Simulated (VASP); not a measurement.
## InGaSbAs: geometry relaxation (part 1 of 8)

InGaSbAs (interface cell, 16 atoms in the cell), computed with Kohn-Sham DFT of a periodic cell, LDA, VASP PAW LDA potentials, recommended, no spin polarisation (VASP 6.6.1).

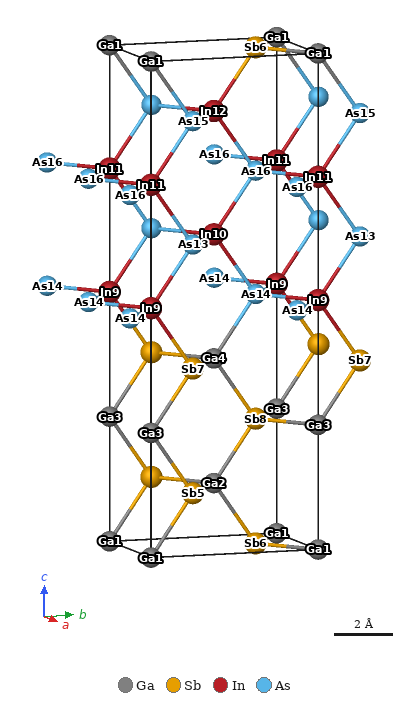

Fig. 1: The structure as given in the input (ball-and-stick view of the cell of the calculation, seen slightly off an axis; bonded neighbours outside the cell are drawn too; atoms are numbered from 1 in the order of the input). An atom can appear more than once, as a periodic image.

## INCAR
```
SYSTEM = InGaSbAs
ALGO     = Fast           ! electronic algorithm
EDIFF    = 1E-6           ! SCF threshold, eV
EDIFFG   = -0.02          ! ionic threshold
ENCUT    = 220            ! plane-wave cutoff, eV
IBRION   = 2              ! ionic algorithm
ISIF     = 3              ! what is computed and relaxed
ISMEAR   = 0              ! smearing method
KPAR     = 2            
LASPH    = .True.         ! aspherical terms in the spheres
LATTICE_CONSTRAINTS= .FALSE. .FALSE. .TRUE.
LCHARG   = .False.        ! write CHGCAR
LREAL    = .False.        ! projectors in reciprocal space
LWAVE    = .False.        ! write WAVECAR
NELM     = 60             ! most SCF steps
NSW      = 40             ! ionic steps
PREC     = Accurate       ! precision mode
SIGMA    = 0.05           ! smearing width, eV
```

## KPOINTS
```
k-points
0
Gamma
  3 2 1
  0 0 0
```

## POSCAR
```
InGaSbAs
1.0
    4.3290250800      0.0000000000      0.0000000000
    0.0000000000      6.1221659800      0.0000000000
    0.0000000000      0.0000000000     17.3162383149
Ga Sb In As
4 4 4 4
Direct
    0.0000000000      0.0000000000      0.0000000000
    0.5000000000      0.5000000000      0.1256756922
    0.0000000000      0.0000000000      0.2513513843
    0.5000000000      0.5000000000      0.3770270765
    0.0000000000      0.2500000000      0.1256756922
    0.5000000000      0.7500000000      0.0000000000
    0.0000000000      0.2500000000      0.3770270765
    0.5000000000      0.7500000000      0.2513513843
    0.0000000000      0.0000000000      0.5027027686
    0.5000000000      0.5000000000      0.6270270765
    0.0000000000      0.0000000000      0.7513513843
    0.5000000000      0.5000000000      0.8756756922
    0.0000000000      0.2500000000      0.6270270765
    0.5000000000      0.7500000000      0.5027027686
    0.0000000000      0.2500000000      0.8756756922
    0.5000000000      0.7500000000      0.7513513843
```

Command:
```bash
cat potpaw_LDA.64/Ga_d/POTCAR potpaw_LDA.64/Sb/POTCAR potpaw_LDA.64/In_d/POTCAR potpaw_LDA.64/As/POTCAR > POTCAR
mpirun -np 8 vasp_std > vasp.out
```

## OSZICAR
```
N       E                     dE             d eps       ncg     rms          rms(c)
DAV:   1     0.959089338549E+03    0.95909E+03   -0.40005E+04   736   0.107E+03
DAV:   2     0.468970421821E+02   -0.91219E+03   -0.87849E+03   792   0.327E+02
DAV:   3    -0.641147744293E+02   -0.11101E+03   -0.10754E+03   824   0.125E+02
DAV:   4    -0.704391215806E+02   -0.63243E+01   -0.61854E+01   888   0.298E+01
DAV:   5    -0.706548030402E+02   -0.21568E+00   -0.21478E+00   960   0.536E+00    0.121E+01
RMM:   6    -0.690714779340E+02    0.15833E+01   -0.27962E+00   787   0.644E+00    0.650E+00
RMM:   7    -0.688118853330E+02    0.25959E+00   -0.18153E+00   794   0.336E+00    0.169E+00
RMM:   8    -0.687888835855E+02    0.23002E-01   -0.23455E-01   863   0.178E+00    0.100E+00
RMM:   9    -0.687743623757E+02    0.14521E-01   -0.61470E-02   811   0.969E-01    0.445E-01
RMM:  10    -0.687754291573E+02   -0.10668E-02   -0.20171E-02   894   0.536E-01    0.325E-01
RMM:  11    -0.687757465875E+02   -0.31743E-03   -0.48015E-03  1055   0.255E-01    0.261E-01
RMM:  12    -0.687758381108E+02   -0.91523E-04   -0.16628E-03   978   0.126E-01    0.624E-02
RMM:  13    -0.687757730269E+02    0.65084E-04   -0.61035E-04   921   0.771E-02    0.717E-02
RMM:  14    -0.687757954442E+02   -0.22417E-04   -0.32443E-04  1006   0.389E-02    0.746E-02
RMM:  15    -0.687758042283E+02   -0.87841E-05   -0.11818E-04   853   0.250E-02    0.994E-02
RMM:  16    -0.687758079612E+02   -0.37329E-05   -0.79737E-05   827   0.208E-02    0.367E-02
RMM:  17    -0.687758093126E+02   -0.13514E-05   -0.24503E-05   625   0.119E-02    0.167E-02
RMM:  18    -0.687758109353E+02   -0.16227E-05   -0.16502E-05   563   0.765E-03    0.162E-02
RMM:  19    -0.687758112717E+02   -0.33645E-06   -0.55144E-06   493   0.565E-03
   1 F= -.68775811E+02 E0= -.68769758E+02  d E =-.687758E+02
       N       E                     dE             d eps       ncg     rms          rms(c)
DAV:   1    -0.765076711835E+02   -0.77319E+01   -0.20846E+02   984   0.733E+01    0.179E+01
RMM:   2    -0.708238237147E+02    0.56838E+01   -0.20115E+01   840   0.241E+01    0.784E+00
RMM:   3    -0.693742963381E+02    0.14495E+01   -0.48234E+00   810   0.875E+00    0.245E+00
RMM:   4    -0.693578434371E+02    0.16453E-01   -0.15741E+00   972   0.484E+00    0.235E+00
RMM:   5    -0.693719812917E+02   -0.14138E-01   -0.19536E-01  1049   0.185E+00    0.245E+00
RMM:   6    -0.693796504803E+02   -0.76692E-02   -0.56916E-02  1051   0.760E-01    0.332E+00
RMM:   7    -0.693616291030E+02    0.18021E-01   -0.57999E-02   799   0.108E+00    0.382E-01
RMM:   8    -0.693602021418E+02    0.14270E-02   -0.10700E-02   911   0.488E-01    0.386E-01
RMM:   9    -0.693607633877E+02   -0.56125E-03   -0.37833E-03  1054   0.206E-01    0.508E-01
RMM:  10    -0.693602872129E+02    0.47617E-03   -0.10781E-03   900   0.161E-01    0.478E-01
RMM:  11    -0.693600827213E+02    0.20449E-03   -0.60370E-04   880   0.928E-02    0.385E-01
RMM:  12    -0.693598253204E+02    0.25740E-03   -0.57483E-04   849   0.114E-01    0.277E-01
RMM:  13    -0.693598107604E+02    0.14560E-04   -0.17664E-04   951   0.398E-02    0.286E-01
RMM:  14    -0.693598156364E+02   -0.48760E-05   -0.49344E-05   938   0.240E-02    0.324E-01
RMM:  15    -0.693597998447E+02    0.15792E-04   -0.26851E-05   749   0.172E-02    0.266E-01
RMM:  16    -0.693597774126E+02    0.22432E-04   -0.37629E-05   866   0.215E-02    0.164E-01
RMM:  17    -0.693597752254E+02    0.21872E-05   -0.91454E-06   633   0.109E-02    0.164E-01
RMM:  18    -0.693597740290E+02    0.11964E-05   -0.41606E-06   508   0.775E-03    0.153E-01
RMM:  19    -0.693597709029E+02    0.31261E-05   -0.30869E-06   470   0.728E-03    0.122E-01
RMM:  20    -0.693597670224E+02    0.38805E-05   -0.65986E-06   593   0.871E-03    0.658E-02
RMM:  21    -0.693597660388E+02    0.98354E-06   -0.23904E-06   447   0.687E-03
   2 F= -.69359766E+02 E0= -.69358418E+02  d E =-.583955E+00
       N       E                     dE             d eps       ncg     rms          rms(c)
DAV:   1    -0.698599912542E+02   -0.50022E+00   -0.14044E+01   936   0.220E+01    0.411E+00
RMM:   2    -0.695291139017E+02    0.33088E+00   -0.12728E+00   843   0.647E+00    0.191E+00
RMM:   3    -0.694296818915E+02    0.99432E-01   -0.33458E-01   799   0.270E+00    0.476E-01
RMM:   4    -0.694293521899E+02    0.32970E-03   -0.94306E-02   911   0.119E+00    0.386E-01
RMM:   5    -0.694308094595E+02   -0.14573E-02   -0.17821E-02  1046   0.544E-01    0.467E-01
RMM:   6    -0.694318342356E+02   -0.10248E-02   -0.46221E-03   925   0.272E-01    0.755E-01
RMM:   7    -0.694305869393E+02    0.12473E-02   -0.83418E-03   750   0.481E-01    0.139E-01
RMM:   8    -0.694307686010E+02   -0.18166E-03   -0.17065E-03   860   0.130E-01    0.238E-01
RMM:   9    -0.694308635160E+02   -0.94915E-04   -0.33350E-04  1037   0.686E-02    0.250E-01
RMM:  10    -0.694305649272E+02    0.29859E-03   -0.34090E-04   824   0.967E-02    0.176E-01
RMM:  11    -0.694303991077E+02    0.16582E-03   -0.25227E-04   776   0.723E-02    0.881E-02
RMM:  12    -0.694303530167E+02    0.46091E-04   -0.98163E-05   789   0.399E-02    0.501E-02
RMM:  13    -0.694303610465E+02   -0.80298E-05   -0.21272E-05   748   0.208E-02    0.507E-02
RMM:  14    -0.694303543481E+02    0.66984E-05   -0.11914E-05   664   0.142E-02    0.434E-02
RMM:  15    -0.694303440169E+02    0.10331E-04   -0.16269E-05   772   0.160E-02    0.291E-02
RMM:  16    -0.694303379703E+02    0.60466E-05   -0.23774E-05   736   0.241E-02    0.286E-02
RMM:  17    -0.694303380894E+02   -0.11912E-06   -0.26795E-06   464   0.841E-03
   3 F= -.69430338E+02 E0= -.69427728E+02  d E =-.654527E+00
       N       E                     dE             d eps       ncg     rms          rms(c)
DAV:   1    -0.694960341947E+02   -0.65696E-01   -0.57531E+01   800   0.223E+01    0.212E+00
RMM:   2    -0.696132293524E+02   -0.11720E+00   -0.14179E+00   834   0.570E+00    0.848E-01
RMM:   3    -0.696515102172E+02   -0.38281E-01   -0.46704E-01   997   0.287E+00    0.432E-01
RMM:   4    -0.696573372728E+02   -0.58271E-02   -0.71187E-02  1010   0.114E+00    0.578E-01
RMM:   5    -0.696586413494E+02   -0.13041E-02   -0.14249E-02  1046   0.451E-01    0.709E-01
RMM:   6    -0.696583994067E+02    0.24194E-03   -0.29420E-03   897   0.248E-01    0.721E-01
RMM:   7    -0.696590854065E+02   -0.68600E-03   -0.29714E-03   843   0.263E-01    0.838E-01
RMM:   8    -0.696595204381E+02   -0.43503E-03   -0.83851E-04   976   0.967E-02    0.107E+00
RMM:   9    -0.696600521233E+02   -0.53169E-03   -0.36545E-04   904   0.714E-02    0.122E+00
RMM:  10    -0.696594205574E+02    0.63157E-03   -0.26206E-04   816   0.868E-02    0.105E+00
RMM:  11    -0.696618576065E+02   -0.24370E-02   -0.23923E-03  1027   0.236E-01    0.161E+00
RMM:  12    -0.696610973800E+02    0.76023E-03   -0.18216E-04   815   0.726E-02    0.146E+00
RMM:  13    -0.696607126918E+02    0.38469E-03   -0.68163E-05   762   0.353E-02    0.137E+00
RMM:  14    -0.696604595737E+02    0.25312E-03   -0.33256E-05   727   0.225E-02    0.131E+00
RMM:  15    -0.696584780754E+02    0.19815E-02   -0.29164E-03  1223   0.240E-01    0.621E-01
RMM:  16    -0.696581884181E+02    0.28966E-03   -0.50825E-04  1078   0.860E-02    0.415E-01
RMM:  17    -0.696582043438E+02   -0.15926E-04   -0.34346E-05   807   0.213E-02    0.424E-01
RMM:  18    -0.696582096827E+02   -0.53389E-05   -0.12742E-05   644   0.994E-03    0.423E-01
RMM:  19    -0.696582109075E+02   -0.12248E-05   -0.44551E-06   550   0.661E-03    0.422E-01
RMM:  20    -0.696582100311E+02    0.87643E-06   -0.17270E-06   454   0.435E-03
   4 F= -.69658210E+02 E0= -.69658186E+02  d E =-.227872E+00
       N       E                     dE             d eps       ncg     rms          rms(c)
DAV:   1    -0.696603930734E+02   -0.21822E-02   -0.32206E+00   816   0.522E+00    0.265E-01
RMM:   2    -0.696655097625E+02   -0.51167E-02   -0.60673E-02   812   0.121E+00    0.144E-01
RMM:   3    -0.696671957739E+02   -0.16860E-02   -0.20987E-02  1005   0.625E-01    0.163E-01
RMM:   4    -0.696674597331E+02   -0.26396E-03   -0.29727E-03  1030   0.234E-01    0.198E-01
RMM:   5    -0.696675916923E+02   -0.13196E-03   -0.67988E-04  1033   0.929E-02    0.343E-01
RMM:   6    -0.696675050645E+02    0.86628E-04   -0.12832E-03   859   0.152E-01    0.142E-01
RMM:   7    -0.696674667141E+02    0.38350E-04   -0.10880E-04   855   0.524E-02    0.950E-02
RMM:   8    -0.696674804530E+02   -0.13739E-04   -0.51935E-05   936   0.239E-02    0.107E-01
RMM:   9    -0.696674316634E+02    0.48790E-04   -0.76083E-05   777   0.412E-02    0.372E-02
RMM:  10    -0.696674281331E+02    0.35303E-05   -0.17063E-05   791   0.153E-02    0.249E-02
RMM:  11    -0.696674283926E+02   -0.25948E-06   -0.33494E-06   544   0.726E-03
   5 F= -.69667428E+02 E0= -.69667422E+02  d E =-.237090E+00
       N       E                     dE             d eps       ncg     rms          rms(c)
DAV:   1    -0.696763938185E+02   -0.89657E-02   -0.28600E+00   824   0.532E+00    0.567E-01
RMM:   2    -0.696822396336E+02   -0.58458E-02   -0.82720E-02   838   0.138E+00    0.259E-01
RMM:   3    -0.696831540902E+02   -0.91446E-03   -0.26031E-02   915   0.812E-01    0.696E-02
RMM:   4    -0.696840431448E+02   -0.88905E-03   -0.10551E-02  1016   0.394E-01    0.184E-01
RMM:   5    -0.696841331649E+02   -0.90020E-04   -0.93663E-04  1062   0.126E-01    0.221E-01
RMM:   6    -0.696841486416E+02   -0.15477E-04   -0.27863E-04   859   0.820E-02    0.243E-01
RMM:   7    -0.696842108458E+02   -0.62204E-04   -0.14212E-04   873   0.546E-02    0.253E-01
RMM:   8    -0.696842158442E+02   -0.49984E-05   -0.54618E-05   957   0.263E-02    0.266E-01
RMM:   9    -0.696842063213E+02    0.95229E-05   -0.12111E-05   670   0.121E-02    0.261E-01
RMM:  10    -0.696841494522E+02    0.56869E-04   -0.39189E-05   780   0.321E-02    0.245E-01
RMM:  11    -0.696841208764E+02    0.28576E-04   -0.21681E-05   734   0.228E-02    0.234E-01
RMM:  12    -0.696841099732E+02    0.10903E-04   -0.69278E-06   566   0.125E-02    0.231E-01
RMM:  13    -0.696840975863E+02    0.12387E-04   -0.11950E-05   603   0.172E-02    0.231E-01
RMM:  14    -0.696840898288E+02    0.77574E-05   -0.18758E-05   681   0.210E-02    0.233E-01
RMM:  15    -0.696840918516E+02   -0.20227E-05   -0.39523E-06   508   0.116E-02    0.220E-01
RMM:  16    -0.696841022892E+02   -0.10438E-04   -0.13006E-05   603   0.188E-02    0.215E-01
RMM:  17    -0.696841023075E+02   -0.18323E-07   -0.39602E-07   416   0.321E-03
   6 F= -.69684102E+02 E0= -.69684099E+02  d E =-.166739E-01
       N       E                     dE             d eps       ncg     rms          rms(c)
DAV:   1    -0.696847215507E+02   -0.61926E-03   -0.23625E-01   832   0.151E+00    0.129E-01
RMM:   2    -0.696852463667E+02   -0.52482E-03   -0.66144E-03   838   0.397E-01    0.980E-02
RMM:   3    -0.696853412056E+02   -0.94839E-04   -0.19837E-03   941   0.218E-01    0.677E-02
RMM:   4    -0.696854037676E+02   -0.62562E-04   -0.79657E-04   967   0.106E-01    0.640E-02
RMM:   5    -0.696854099712E+02   -0.62036E-05   -0.83215E-05  1011   0.364E-02    0.385E-02
RMM:   6    -0.696854108941E+02   -0.92294E-06   -0.19177E-05   749   0.216E-02    0.832E-03
RMM:   7    -0.696854111290E+02   -0.23492E-06   -0.70610E-06   596   0.102E-02
   7 F= -.69685411E+02 E0= -.69685409E+02  d E =-.179827E-01
       N       E                     dE             d eps       ncg     rms          rms(c)
DAV:   1    -0.696854216038E+02   -0.10710E-04   -0.38956E-02   848   0.612E-01    0.631E-02
RMM:   2    -0.696854977763E+02   -0.76172E-04   -0.10901E-03   843   0.161E-01    0.298E-02
RMM:   3    -0.696855090496E+02   -0.11273E-04   -0.35196E-04   922   0.933E-02    0.818E-03
RMM:   4    -0.696855217642E+02   -0.12715E-04   -0.14763E-04   999   0.463E-02    0.213E-02
RMM:   5    -0.696855231258E+02   -0.13616E-05   -0.14658E-05   763   0.154E-02    0.262E-02
RMM:   6    -0.696855230219E+02    0.10392E-06   -0.39240E-06   549   0.107E-02
   8 F= -.69685523E+02 E0= -.69685521E+02  d E =-.180946E-01
       N       E                     dE             d eps       ncg     rms          rms(c)
DAV:   1    -0.697086563253E+02   -0.23133E-01   -0.15636E+00  1008   0.543E+00    0.908E-01
RMM:   2    -0.696939392093E+02    0.14717E-01   -0.70682E-02   843   0.151E+00    0.415E-01
RMM:   3    -0.696897699494E+02    0.41693E-02   -0.20952E-02   815   0.693E-01    0.109E-01
RMM:   4    -0.696899613045E+02   -0.19136E-03   -0.71618E-03   973   0.329E-01    0.912E-02
RMM:   5    -0.696900300233E+02   -0.68719E-04   -0.78182E-04  1027   0.118E-01    0.979E-02
RMM:   6    -0.696900694956E+02   -0.39472E-04   -0.20580E-04  1032   0.505E-02    0.144E-01
RMM:   7    -0.696900161652E+02    0.53330E-04   -0.26628E-04   788   0.829E-02    0.206E-02
RMM:   8    -0.696900106394E+02    0.55258E-05   -0.38242E-05   864   0.267E-02    0.170E-02
RMM:   9    -0.696900130212E+02   -0.23818E-05   -0.14207E-05   796   0.132E-02    0.228E-02
RMM:  10    -0.696900102816E+02    0.27396E-05   -0.44708E-06   574   0.107E-02    0.201E-02
RMM:  11    -0.696900077491E+02    0.25324E-05   -0.46160E-06   554   0.113E-02    0.140E-02
RMM:  12    -0.696900070472E+02    0.70190E-06   -0.18104E-06   423   0.683E-03
   9 F= -.69690007E+02 E0= -.69690005E+02  d E =-.448403E-02
       N       E                     dE             d eps       ncg     rms          rms(c)
DAV:   1    -0.696900730864E+02   -0.65337E-04   -0.55779E-03  1024   0.328E-01    0.531E-02
RMM:   2    -0.696900174982E+02    0.55588E-04   -0.25821E-04   840   0.915E-02    0.244E-02
RMM:   3    -0.696900025640E+02    0.14934E-04   -0.78529E-05   824   0.424E-02    0.779E-03
RMM:   4    -0.696900032328E+02   -0.66882E-06   -0.26733E-05   890   0.199E-02    0.620E-03
RMM:   5    -0.696900033658E+02   -0.13293E-06   -0.28981E-06   470   0.877E-03
  10 F= -.69690003E+02 E0= -.69690001E+02  d E =-.448034E-02
       N       E                     dE             d eps       ncg     rms          rms(c)
DAV:   1    -0.696924988397E+02   -0.24956E-02   -0.18274E+00   800   0.403E+00    0.197E-01
RMM:   2    -0.696947463434E+02   -0.22475E-02   -0.23986E-02   840   0.773E-01    0.788E-02
RMM:   3    -0.696956504048E+02   -0.90406E-03   -0.97994E-03   988   0.412E-01    0.441E-02
RMM:   4    -0.696957609730E+02   -0.11057E-03   -0.12720E-03  1029   0.148E-01    0.634E-02
RMM:   5    -0.696957764630E+02   -0.15490E-04   -0.18822E-04  1044   0.562E-02    0.742E-02
RMM:   6    -0.696957776171E+02   -0.11541E-05   -0.38453E-05   896   0.271E-02    0.101E-01
RMM:   7    -0.696958419861E+02   -0.64369E-04   -0.11826E-04   871   0.489E-02    0.215E-01
RMM:   8    -0.696957868460E+02    0.55140E-04   -0.56881E-04  1128   0.107E-01    0.103E-01
RMM:   9    -0.696958421561E+02   -0.55310E-04   -0.94927E-05   919   0.390E-02    0.194E-01
RMM:  10    -0.696957616485E+02    0.80508E-04   -0.15716E-04   882   0.582E-02    0.331E-02
RMM:  11    -0.696957613371E+02    0.31137E-06   -0.41621E-05   801   0.247E-02    0.273E-02
RMM:  12    -0.696957609293E+02    0.40780E-06   -0.12702E-05   650   0.197E-02    0.185E-02
RMM:  13    -0.696957613519E+02   -0.42257E-06   -0.13238E-06   451   0.462E-03
  11 F= -.69695761E+02 E0= -.69695759E+02  d E =-.575799E-02
       N       E                     dE             d eps       ncg     rms          rms(c)
DAV:   1    -0.696704056757E+02    0.25355E-01   -0.16441E+01   800   0.122E+01    0.697E-01
RMM:   2    -0.696961261484E+02   -0.25720E-01   -0.28235E-01   846   0.272E+00    0.301E-01
RMM:   3    -0.697062802579E+02   -0.10154E-01   -0.11475E-01   967   0.142E+00    0.139E-01
RMM:   4    -0.697079605005E+02   -0.16802E-02   -0.18916E-02  1007   0.546E-01    0.245E-01
RMM:   5    -0.697082003063E+02   -0.23981E-03   -0.26922E-03  1042   0.199E-01    0.257E-01
RMM:   6    -0.697082759584E+02   -0.75652E-04   -0.43028E-04  1029   0.787E-02    0.349E-01
RMM:   7    -0.697082888255E+02   -0.12867E-04   -0.21470E-03  1007   0.197E-01    0.263E-01
RMM:   8    -0.697082063904E+02    0.82435E-04   -0.26761E-04   852   0.806E-02    0.249E-01
RMM:   9    -0.697080377475E+02    0.16864E-03   -0.23368E-04   781   0.763E-02    0.688E-02
RMM:  10    -0.697080263036E+02    0.11444E-04   -0.51989E-05   805   0.258E-02    0.328E-02
RMM:  11    -0.697080615782E+02   -0.35275E-04   -0.45314E-05   809   0.356E-02    0.123E-01
RMM:  12    -0.697080363734E+02    0.25205E-04   -0.16046E-05   749   0.231E-02    0.744E-02
RMM:  13    -0.697080241527E+02    0.12221E-04   -0.73171E-05   912   0.385E-02    0.106E-02
RMM:  14    -0.697080240973E+02    0.55345E-07   -0.50483E-06   599   0.932E-03
```

Cost: the LDA cell relaxation behind this (16 atoms in its input) took 4.7 min (wall time) on 8 MPI ranks of Intel Xeon Platinum 8488C (Sapphire Rapids). The host was shared with other jobs.
